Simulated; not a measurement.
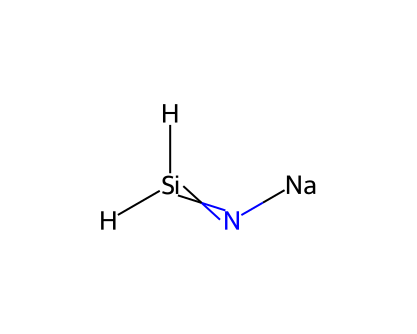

Give its SMILES.

Answer. [Na][N]=[SiH2]

Give the formula, hydrogens included.

Answer. H2NNaSi.

More results for the same structure follow; atom numbers are the same in all pictures, views and colours differ. The computed structure is the end point of a PBE0-D4/def2-TZVP optimisation. No frequency run is at hand to confirm it as a minimum.

Geometry

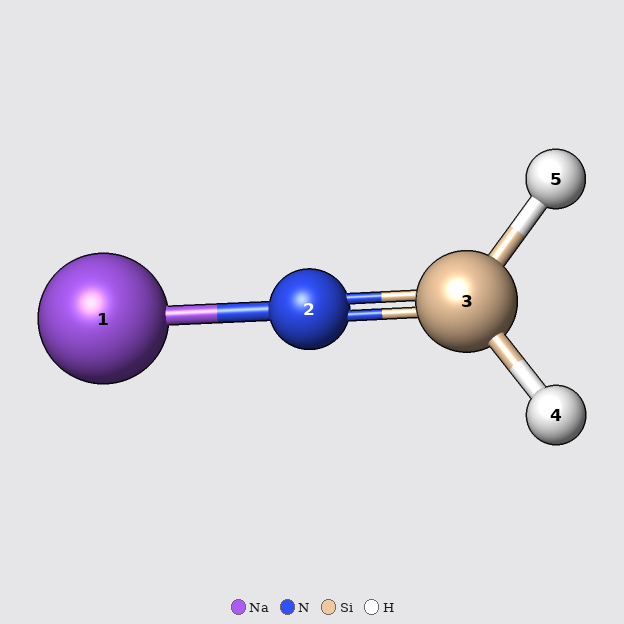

No frequency run is at hand to confirm it as a minimum.

Give the bond lengths.

| bond | length (Å) |
| --- | --- |
| Na1–N2 | 2.069 |
| N2–Si3 | 1.579 |
| Si3–H4 | 1.502 |
| Si3–H5 | 1.502 |

Electronic properties

No frequency run is at hand to confirm it as a minimum. Method: RKS PBE0-D4/def2-TZVPP.

What does the calculation give?

- HOMO energy (Kohn–Sham orbital): −4.70 eV
- LUMO energy (Kohn–Sham orbital): −1.36 eV
- HOMO–LUMO gap: 3.35 eV

Charges

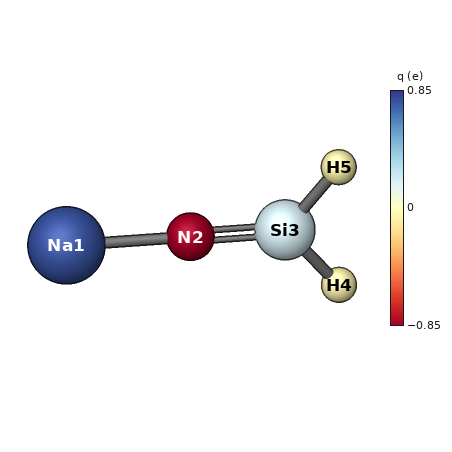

Atoms are coloured by their Mulliken charges. No frequency run is at hand to confirm it as a minimum. Method: RKS PBE0-D4/def2-TZVP.

Which atom carries the highest charge (most positive or least negative)?

Answer. Na1 (0.76 e).

And the lowest?

Answer. N2 (−0.84 e).

Give the Mulliken charges atom by atom.

```csv
atom,value (e)
Na1,0.76
N2,−0.84
Si3,0.20
H4,−0.06
H5,−0.06
```

Dipole moment

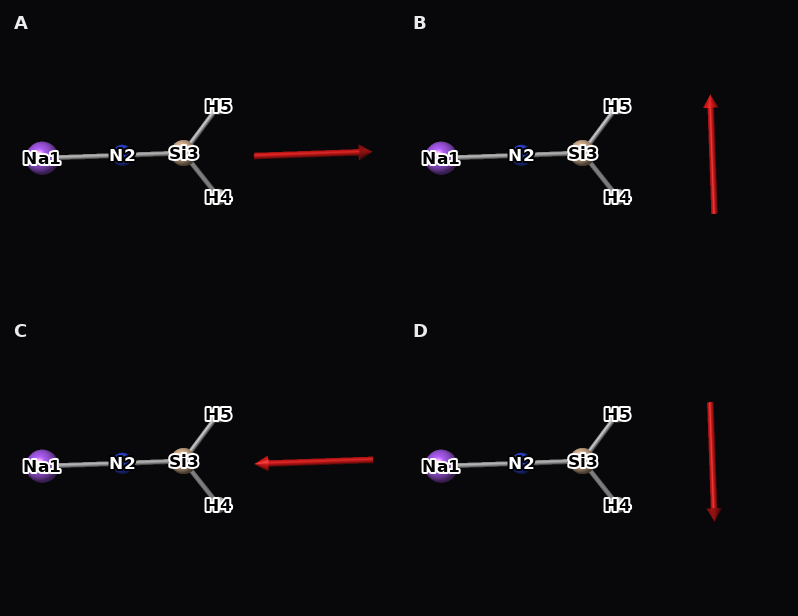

The same molecule four times, each with an arrow. No frequency run is at hand to confirm it as a minimum. Properties computed with RKS PBE0-D4/def2-TZVP.

Which arrow points along the dipole moment, from the negative to the positive end?

Answer. C. The dipole moment is 7.19 D; it points from the side of H4, H5 to the side of Na1 (the outermost atoms at the two ends).

Mulliken values depend strongly on the basis set and can even reverse the polarity of a bond.

Wall-clock times with 5 atoms in the input: PBE0-D4/def2-TZVPP, 1.4 s; PBE0-D4/def2-TZVP relaxation, 24 s. They ran on 2 threads of Arm Neoverse V2. Launch command: `dft run in.yaml --threads 2 --pin off --events-out ev --progress --plain --max-ram 4352MiB`. This isn't a like-for-like benchmark. The hosts were shared, and the program was a development build.
